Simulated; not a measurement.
## Molecular dynamics of CH$_{6}$BFN$_{2}$OSi (part 1 of 2)

System: CH$_{6}$BFN$_{2}$OSi.
Method: UKS PBE/STO-3G.

It belongs to a series of runs on one base structure; here: dynamics from the start. Figures and captions count atoms from 1; the log counts them from 0 in places.

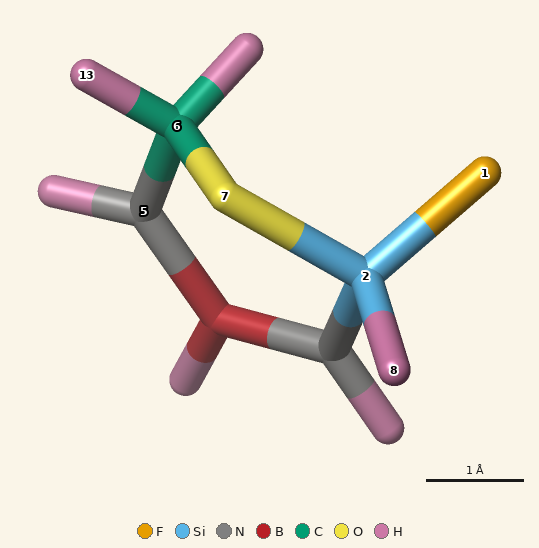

*The structure as given in the input (stick view, seen at a tilt; atoms are numbered from 1 in the order of the input).*

Input file:
```yaml
crystal:
  periodic: [false, false, false]
  atoms:
    - { symbol: F, position_ang: [-2.545538, -0.77707, 0.03454] }
    - { symbol: Si, position_ang: [-1.013356, -1.146395, 0.504379] }
    - { symbol: "N", position_ang: [-0.317658, 0.187748, 1.420676] }
    - { symbol: B, position_ang: [0.711708, 1.001409, 0.864917] }
    - { symbol: "N", position_ang: [1.005449, 0.88108, -0.522026] }
    - { symbol: C, position_ang: [0.283949, -0.049546, -1.46572] }
    - { symbol: O, position_ang: [0.00226, -1.370866, -0.887023] }
    - { symbol: H, position_ang: [-1.004541, -2.406078, 1.248292] }
    - { symbol: H, position_ang: [-0.525752, 0.277966, 2.440278] }
    - { symbol: H, position_ang: [1.329685, 1.759516, 1.520866] }
    - { symbol: H, position_ang: [1.820358, 1.374181, -0.95437] }
    - { symbol: H, position_ang: [-0.662803, 0.452098, -1.830111] }
    - { symbol: H, position_ang: [0.93654, -0.218843, -2.359998] }
magnetization:
  spin_polarized: true
basis:
  gaussian: { orbitals: STO-3G }
hamiltonian:
  xc: pbe
md:
  timestep: 0.5
  n_steps: 112
  ensemble: nvt_nose_hoover
  temperature: 700.0
  initial_velocities: maxwell_boltzmann
  seed: 944763
  nose_hoover: { tau: 20.0, chain_length: 1 }
```

Hardware: 1 thread of Arm Neoverse V2, 24 GiB of memory available, shared host.

Launched with:
```bash
dft run input.yaml --threads 1 --pin off --max-ram 2048MiB --backend cpu --events-out ev --progress --plain --runs-dir out
```

What the program printed:
```
Engine: dft, aarch64-unknown-linux-gnu
Functional definition: PBE
  parameter kappa = 0.804
  parameter beta = 0.06672455060314922
  exchange = pbe_x(kappa = kappa, mu = beta*pi^2/3)
  correlation = pbe_c(beta = beta)
677 factors; integrals over basis functions are off by at most 2.2e-5 eV
mean field evaluation 1: about -17198.1603 eV, gradient 2.4e1 eV
mean field evaluation 2: about -17194.9616 eV, gradient 3.4e1 eV
mean field evaluation 4: about -17201.8009 eV, gradient 1.9e0 eV
mean field evaluation 8: about -17201.6827 eV, gradient 8.7e-2 eV
mean field evaluation 16: about -17201.6827 eV, gradient 5.8e-5 eV
mean field -17201.68271003 eV, -632.1501798743 hartree, gradient 5.8e-5 eV, S^2 0.000000; 0 other end points of the search recorded, 0 dependent functions left out
the calculation of the forces begins
reference -17201.68273476 eV, -632.1501807831 hartree; 31, 31 occupied and 14, 14 virtual orbitals, 677 factors
md step     0: t =     0.00 fs  T =   700.0 K  F+E_penalty+E_count = -17201.68271003 eV  E_kin = 0.995302 eV  conserved = -17200.68740804 eV  (27 SCF iters)
these checks for a lower state are left out or cut short: starts, cluster_reference, orbital_swaps, neighbouring_geometries, increment
677 factors; integrals over basis functions are off by at most 2.1e-5 eV
mean field -17201.65106854 eV, -632.1490170711 hartree, gradient 2.7e-5 eV, S^2 0.000000; 0 other end points of the search recorded, 0 dependent functions left out
the calculation of the forces begins
reference -17201.65109326 eV, -632.1490179794 hartree; 31, 31 occupied and 14, 14 virtual orbitals, 677 factors
md step     1: t =     0.50 fs  T =   678.4 K  F+E_penalty+E_count = -17201.65106854 eV  E_kin = 0.964534 eV  conserved = -17200.68653964 eV  (29 SCF iters)
[... from here on the SCF iterations and repeated set-up lines of each step are left out, up to the last step ...]
md step     2: t =     1.00 fs  T =   621.0 K  F+E_penalty+E_count = -17201.56783600 eV  E_kin = 0.883003 eV  conserved = -17200.68488472 eV  (30 SCF iters)
md step     3: t =     1.50 fs  T =   545.5 K  F+E_penalty+E_count = -17201.45844945 eV  E_kin = 0.775618 eV  conserved = -17200.68304333 eV  (30 SCF iters)
md step     4: t =     2.00 fs  T =   471.7 K  F+E_penalty+E_count = -17201.35174983 eV  E_kin = 0.670757 eV  conserved = -17200.68154167 eV  (30 SCF iters)
md step     5: t =     2.50 fs  T =   416.1 K  F+E_penalty+E_count = -17201.27139078 eV  E_kin = 0.591700 eV  conserved = -17200.68078727 eV  (30 SCF iters)
md step     6: t =     3.00 fs  T =   387.0 K  F+E_penalty+E_count = -17201.22933052 eV  E_kin = 0.550257 eV  conserved = -17200.68095341 eV  (30 SCF iters)
md step     7: t =     3.50 fs  T =   382.7 K  F+E_penalty+E_count = -17201.22308413 eV  E_kin = 0.544099 eV  conserved = -17200.68192053 eV  (29 SCF iters)
md step     8: t =     4.00 fs  T =   392.8 K  F+E_penalty+E_count = -17201.23755176 eV  E_kin = 0.558503 eV  conserved = -17200.68335916 eV  (29 SCF iters)
md step     9: t =     4.50 fs  T =   402.0 K  F+E_penalty+E_count = -17201.25031542 eV  E_kin = 0.571518 eV  conserved = -17200.68482804 eV  (29 SCF iters)
md step    10: t =     5.00 fs  T =   394.8 K  F+E_penalty+E_count = -17201.23899464 eV  E_kin = 0.561291 eV  conserved = -17200.68575986 eV  (29 SCF iters)
md step    11: t =     5.50 fs  T =   362.5 K  F+E_penalty+E_count = -17201.19056439 eV  E_kin = 0.515376 eV  conserved = -17200.68546435 eV  (29 SCF iters)
md step    12: t =     6.00 fs  T =   309.9 K  F+E_penalty+E_count = -17201.11170609 eV  E_kin = 0.440680 eV  conserved = -17200.68356020 eV  (29 SCF iters)
md step    13: t =     6.50 fs  T =   258.2 K  F+E_penalty+E_count = -17201.03323548 eV  E_kin = 0.367135 eV  conserved = -17200.68082152 eV  (29 SCF iters)
md step    14: t =     7.00 fs  T =   235.4 K  F+E_penalty+E_count = -17200.99708414 eV  E_kin = 0.334734 eV  conserved = -17200.67924930 eV  (24 SCF iters)
md step    15: t =     7.50 fs  T =   257.4 K  F+E_penalty+E_count = -17201.02682875 eV  E_kin = 0.365957 eV  conserved = -17200.68023790 eV  (24 SCF iters)
md step    16: t =     8.00 fs  T =   314.7 K  F+E_penalty+E_count = -17201.10784800 eV  E_kin = 0.447521 eV  conserved = -17200.68287906 eV  (28 SCF iters)
md step    17: t =     8.50 fs  T =   380.8 K  F+E_penalty+E_count = -17201.19976102 eV  E_kin = 0.541416 eV  conserved = -17200.68510833 eV  (29 SCF iters)
md step    18: t =     9.00 fs  T =   430.6 K  F+E_penalty+E_count = -17201.26615081 eV  E_kin = 0.612297 eV  conserved = -17200.68585674 eV  (28 SCF iters)
md step    19: t =     9.50 fs  T =   453.2 K  F+E_penalty+E_count = -17201.29180615 eV  E_kin = 0.644416 eV  conserved = -17200.68540323 eV  (29 SCF iters)
md step    20: t =    10.00 fs  T =   450.4 K  F+E_penalty+E_count = -17201.28045884 eV  E_kin = 0.640428 eV  conserved = -17200.68447424 eV  (29 SCF iters)
md step    21: t =    10.50 fs  T =   430.5 K  F+E_penalty+E_count = -17201.24466111 eV  E_kin = 0.612091 eV  conserved = -17200.68356331 eV  (30 SCF iters)
md step    22: t =    11.00 fs  T =   402.8 K  F+E_penalty+E_count = -17201.19807032 eV  E_kin = 0.572728 eV  conserved = -17200.68281563 eV  (30 SCF iters)
md step    23: t =    11.50 fs  T =   375.7 K  F+E_penalty+E_count = -17201.15259805 eV  E_kin = 0.534223 eV  conserved = -17200.68219607 eV  (30 SCF iters)
md step    24: t =    12.00 fs  T =   356.4 K  F+E_penalty+E_count = -17201.11831446 eV  E_kin = 0.506701 eV  conserved = -17200.68170421 eV  (30 SCF iters)
md step    25: t =    12.50 fs  T =   350.2 K  F+E_penalty+E_count = -17201.10300701 eV  E_kin = 0.497947 eV  conserved = -17200.68151036 eV  (30 SCF iters)
md step    26: t =    13.00 fs  T =   359.2 K  F+E_penalty+E_count = -17201.10944352 eV  E_kin = 0.510683 eV  conserved = -17200.68191014 eV  (30 SCF iters)
md step    27: t =    13.50 fs  T =   378.7 K  F+E_penalty+E_count = -17201.13114304 eV  E_kin = 0.538528 eV  conserved = -17200.68305127 eV  (30 SCF iters)
md step    28: t =    14.00 fs  T =   397.0 K  F+E_penalty+E_count = -17201.15069291 eV  E_kin = 0.564522 eV  conserved = -17200.68458462 eV  (30 SCF iters)
md step    29: t =    14.50 fs  T =   398.7 K  F+E_penalty+E_count = -17201.14559648 eV  E_kin = 0.566942 eV  conserved = -17200.68555798 eV  (30 SCF iters)
md step    30: t =    15.00 fs  T =   375.1 K  F+E_penalty+E_count = -17201.10277220 eV  E_kin = 0.533347 eV  conserved = -17200.68488281 eV  (30 SCF iters)
md step    31: t =    15.50 fs  T =   334.2 K  F+E_penalty+E_count = -17201.03410336 eV  E_kin = 0.475252 eV  conserved = -17200.68244239 eV  (30 SCF iters)
md step    32: t =    16.00 fs  T =   301.1 K  F+E_penalty+E_count = -17200.97680746 eV  E_kin = 0.428064 eV  conserved = -17200.67991361 eV  (30 SCF iters)
md step    33: t =    16.50 fs  T =   300.6 K  F+E_penalty+E_count = -17200.96828976 eV  E_kin = 0.427393 eV  conserved = -17200.67954825 eV  (30 SCF iters)
md step    34: t =    17.00 fs  T =   337.1 K  F+E_penalty+E_count = -17201.01394913 eV  E_kin = 0.479303 eV  conserved = -17200.68154863 eV  (30 SCF iters)
md step    35: t =    17.50 fs  T =   391.3 K  F+E_penalty+E_count = -17201.08360999 eV  E_kin = 0.556385 eV  conserved = -17200.68388653 eV  (30 SCF iters)
md step    36: t =    18.00 fs  T =   438.1 K  F+E_penalty+E_count = -17201.13965693 eV  E_kin = 0.622942 eV  conserved = -17200.68481228 eV  (30 SCF iters)
md step    37: t =    18.50 fs  T =   464.3 K  F+E_penalty+E_count = -17201.16352645 eV  E_kin = 0.660151 eV  conserved = -17200.68421815 eV  (28 SCF iters)
md step    38: t =    19.00 fs  T =   472.0 K  F+E_penalty+E_count = -17201.15969351 eV  E_kin = 0.671111 eV  conserved = -17200.68293109 eV  (30 SCF iters)
md step    39: t =    19.50 fs  T =   472.1 K  F+E_penalty+E_count = -17201.14477065 eV  E_kin = 0.671278 eV  conserved = -17200.68173468 eV  (30 SCF iters)
md step    40: t =    20.00 fs  T =   476.2 K  F+E_penalty+E_count = -17201.13568168 eV  E_kin = 0.677130 eV  conserved = -17200.68102330 eV  (30 SCF iters)
md step    41: t =    20.50 fs  T =   491.9 K  F+E_penalty+E_count = -17201.14296051 eV  E_kin = 0.699354 eV  conserved = -17200.68087727 eV  (30 SCF iters)
md step    42: t =    21.00 fs  T =   520.9 K  F+E_penalty+E_count = -17201.16880929 eV  E_kin = 0.740608 eV  conserved = -17200.68121909 eV  (30 SCF iters)
md step    43: t =    21.50 fs  T =   559.8 K  F+E_penalty+E_count = -17201.20783392 eV  E_kin = 0.795982 eV  conserved = -17200.68191621 eV  (30 SCF iters)
md step    44: t =    22.00 fs  T =   601.1 K  F+E_penalty+E_count = -17201.24890429 eV  E_kin = 0.854659 eV  conserved = -17200.68282736 eV  (29 SCF iters)
md step    45: t =    22.50 fs  T =   634.4 K  F+E_penalty+E_count = -17201.27739915 eV  E_kin = 0.902036 eV  conserved = -17200.68380973 eV  (30 SCF iters)
md step    46: t =    23.00 fs  T =   648.6 K  F+E_penalty+E_count = -17201.27769684 eV  E_kin = 0.922205 eV  conserved = -17200.68467897 eV  (30 SCF iters)
md step    47: t =    23.50 fs  T =   634.0 K  F+E_penalty+E_count = -17201.23656908 eV  E_kin = 0.901507 eV  conserved = -17200.68507562 eV  (30 SCF iters)
md step    48: t =    24.00 fs  T =   587.3 K  F+E_penalty+E_count = -17201.14939753 eV  E_kin = 0.835027 eV  conserved = -17200.68432488 eV  (30 SCF iters)
md step    49: t =    24.50 fs  T =   518.1 K  F+E_penalty+E_count = -17201.03040588 eV  E_kin = 0.736724 eV  conserved = -17200.68184781 eV  (30 SCF iters)
md step    50: t =    25.00 fs  T =   454.0 K  F+E_penalty+E_count = -17200.91961825 eV  E_kin = 0.645528 eV  conserved = -17200.67849371 eV  (30 SCF iters)
md step    51: t =    25.50 fs  T =   429.2 K  F+E_penalty+E_count = -17200.86792200 eV  E_kin = 0.610324 eV  conserved = -17200.67702347 eV  (30 SCF iters)
md step    52: t =    26.00 fs  T =   458.8 K  F+E_penalty+E_count = -17200.89669185 eV  E_kin = 0.652311 eV  conserved = -17200.67920571 eV  (30 SCF iters)
md step    53: t =    26.50 fs  T =   521.8 K  F+E_penalty+E_count = -17200.97281247 eV  E_kin = 0.741881 eV  conserved = -17200.68305340 eV  (30 SCF iters)
md step    54: t =    27.00 fs  T =   578.1 K  F+E_penalty+E_count = -17201.03555264 eV  E_kin = 0.822034 eV  conserved = -17200.68529336 eV  (29 SCF iters)
md step    55: t =    27.50 fs  T =   599.3 K  F+E_penalty+E_count = -17201.04397282 eV  E_kin = 0.852091 eV  conserved = -17200.68488565 eV  (29 SCF iters)
md step    56: t =    28.00 fs  T =   582.0 K  F+E_penalty+E_count = -17200.99592946 eV  E_kin = 0.827531 eV  conserved = -17200.68286179 eV  (28 SCF iters)
md step    57: t =    28.50 fs  T =   542.0 K  F+E_penalty+E_count = -17200.91616290 eV  E_kin = 0.770652 eV  conserved = -17200.68056726 eV  (30 SCF iters)
md step    58: t =    29.00 fs  T =   501.0 K  F+E_penalty+E_count = -17200.83681432 eV  E_kin = 0.712408 eV  conserved = -17200.67878225 eV  (30 SCF iters)
md step    59: t =    29.50 fs  T =   478.0 K  F+E_penalty+E_count = -17200.78459071 eV  E_kin = 0.679590 eV  conserved = -17200.67775157 eV  (30 SCF iters)
md step    60: t =    30.00 fs  T =   484.8 K  F+E_penalty+E_count = -17200.77569671 eV  E_kin = 0.689322 eV  conserved = -17200.67746216 eV  (30 SCF iters)
md step    61: t =    30.50 fs  T =   525.9 K  F+E_penalty+E_count = -17200.81499361 eV  E_kin = 0.747741 eV  conserved = -17200.67785676 eV  (29 SCF iters)
md step    62: t =    31.00 fs  T =   597.8 K  F+E_penalty+E_count = -17200.89629424 eV  E_kin = 0.849923 eV  conserved = -17200.67891461 eV  (30 SCF iters)
md step    63: t =    31.50 fs  T =   689.0 K  F+E_penalty+E_count = -17201.00248475 eV  E_kin = 0.979687 eV  conserved = -17200.68062493 eV  (30 SCF iters)
md step    64: t =    32.00 fs  T =   780.5 K  F+E_penalty+E_count = -17201.10591905 eV  E_kin = 1.109805 eV  conserved = -17200.68283713 eV  (30 SCF iters)
md step    65: t =    32.50 fs  T =   847.4 K  F+E_penalty+E_count = -17201.17136131 eV  E_kin = 1.204930 eV  conserved = -17200.68500904 eV  (30 SCF iters)
md step    66: t =    33.00 fs  T =   865.8 K  F+E_penalty+E_count = -17201.16522642 eV  E_kin = 1.231042 eV  conserved = -17200.68598654 eV  (30 SCF iters)
md step    67: t =    33.50 fs  T =   825.5 K  F+E_penalty+E_count = -17201.07377355 eV  E_kin = 1.173726 eV  conserved = -17200.68431892 eV  (30 SCF iters)
md step    68: t =    34.00 fs  T =   744.5 K  F+E_penalty+E_count = -17200.92416236 eV  E_kin = 1.058586 eV  conserved = -17200.67975298 eV  (30 SCF iters)
md step    69: t =    34.50 fs  T =   669.4 K  F+E_penalty+E_count = -17200.78581708 eV  E_kin = 0.951848 eV  conserved = -17200.67499608 eV  (30 SCF iters)
md step    70: t =    35.00 fs  T =   648.0 K  F+E_penalty+E_count = -17200.72946649 eV  E_kin = 0.921401 eV  conserved = -17200.67414283 eV  (29 SCF iters)
md step    71: t =    35.50 fs  T =   691.0 K  F+E_penalty+E_count = -17200.76870196 eV  E_kin = 0.982569 eV  conserved = -17200.67773844 eV  (29 SCF iters)
md step    72: t =    36.00 fs  T =   765.0 K  F+E_penalty+E_count = -17200.85043901 eV  E_kin = 1.087730 eV  conserved = -17200.68207887 eV  (31 SCF iters)
md step    73: t =    36.50 fs  T =   823.4 K  F+E_penalty+E_count = -17200.90522362 eV  E_kin = 1.170809 eV  conserved = -17200.68394768 eV  (30 SCF iters)
md step    74: t =    37.00 fs  T =   839.5 K  F+E_penalty+E_count = -17200.89587953 eV  E_kin = 1.193656 eV  conserved = -17200.68309261 eV  (30 SCF iters)
md step    75: t =    37.50 fs  T =   813.8 K  F+E_penalty+E_count = -17200.82618793 eV  E_kin = 1.157082 eV  conserved = -17200.68085398 eV  (28 SCF iters)
md step    76: t =    38.00 fs  T =   764.1 K  F+E_penalty+E_count = -17200.72392064 eV  E_kin = 1.086428 eV  conserved = -17200.67849255 eV  (30 SCF iters)
md step    77: t =    38.50 fs  T =   712.9 K  F+E_penalty+E_count = -17200.62208092 eV  E_kin = 1.013685 eV  conserved = -17200.67665767 eV  (30 SCF iters)
md step    78: t =    39.00 fs  T =   679.6 K  F+E_penalty+E_count = -17200.54794679 eV  E_kin = 0.966354 eV  conserved = -17200.67552762 eV  (30 SCF iters)
md step    79: t =    39.50 fs  T =   677.3 K  F+E_penalty+E_count = -17200.51907699 eV  E_kin = 0.962968 eV  conserved = -17200.67508354 eV  (29 SCF iters)
md step    80: t =    40.00 fs  T =   711.7 K  F+E_penalty+E_count = -17200.54265015 eV  E_kin = 1.011984 eV  conserved = -17200.67530074 eV  (30 SCF iters)
md step    81: t =    40.50 fs  T =   781.6 K  F+E_penalty+E_count = -17200.61530193 eV  E_kin = 1.111268 eV  conserved = -17200.67622043 eV  (30 SCF iters)
md step    82: t =    41.00 fs  T =   877.1 K  F+E_penalty+E_count = -17200.72234134 eV  E_kin = 1.247048 eV  conserved = -17200.67789903 eV  (30 SCF iters)
md step    83: t =    41.50 fs  T =   979.9 K  F+E_penalty+E_count = -17200.83718685 eV  E_kin = 1.393229 eV  conserved = -17200.68020002 eV  (31 SCF iters)
md step    84: t =    42.00 fs  T =  1065.0 K  F+E_penalty+E_count = -17200.92418460 eV  E_kin = 1.514289 eV  conserved = -17200.68246079 eV  (30 SCF iters)
md step    85: t =    42.50 fs  T =  1108.8 K  F+E_penalty+E_count = -17200.94965088 eV  E_kin = 1.576552 eV  conserved = -17200.68329591 eV  (30 SCF iters)
md step    86: t =    43.00 fs  T =  1103.4 K  F+E_penalty+E_count = -17200.90289326 eV  E_kin = 1.568918 eV  conserved = -17200.68134796 eV  (30 SCF iters)
md step    87: t =    43.50 fs  T =  1068.9 K  F+E_penalty+E_count = -17200.81447418 eV  E_kin = 1.519841 eV  conserved = -17200.67741570 eV  (30 SCF iters)
md step    88: t =    44.00 fs  T =  1043.1 K  F+E_penalty+E_count = -17200.74208207 eV  E_kin = 1.483079 eV  conserved = -17200.67521573 eV  (29 SCF iters)
md step    89: t =    44.50 fs  T =  1047.3 K  F+E_penalty+E_count = -17200.71780319 eV  E_kin = 1.489083 eV  conserved = -17200.67709497 eV  (29 SCF iters)
md step    90: t =    45.00 fs  T =  1065.7 K  F+E_penalty+E_count = -17200.71565424 eV  E_kin = 1.515259 eV  conserved = -17200.68033987 eV  (29 SCF iters)
md step    91: t =    45.50 fs  T =  1066.5 K  F+E_penalty+E_count = -17200.68689338 eV  E_kin = 1.516483 eV  conserved = -17200.68123267 eV  (30 SCF iters)
md step    92: t =    46.00 fs  T =  1036.1 K  F+E_penalty+E_count = -17200.61239061 eV  E_kin = 1.473149 eV  conserved = -17200.67955071 eV  (30 SCF iters)
md step    93: t =    46.50 fs  T =   985.1 K  F+E_penalty+E_count = -17200.51019266 eV  E_kin = 1.400726 eV  conserved = -17200.67726656 eV  (30 SCF iters)
md step    94: t =    47.00 fs  T =   933.7 K  F+E_penalty+E_count = -17200.41006667 eV  E_kin = 1.327547 eV  conserved = -17200.67572265 eV  (28 SCF iters)
md step    95: t =    47.50 fs  T =   896.9 K  F+E_penalty+E_count = -17200.33338982 eV  E_kin = 1.275303 eV  conserved = -17200.67497443 eV  (30 SCF iters)
```

Time and hardware: the PBE/STO-3G dynamics run behind this (13 atoms in its input) took 8.4 min of wall time on one thread of Arm Neoverse V2. The machine was shared with other jobs. The program was a development build.
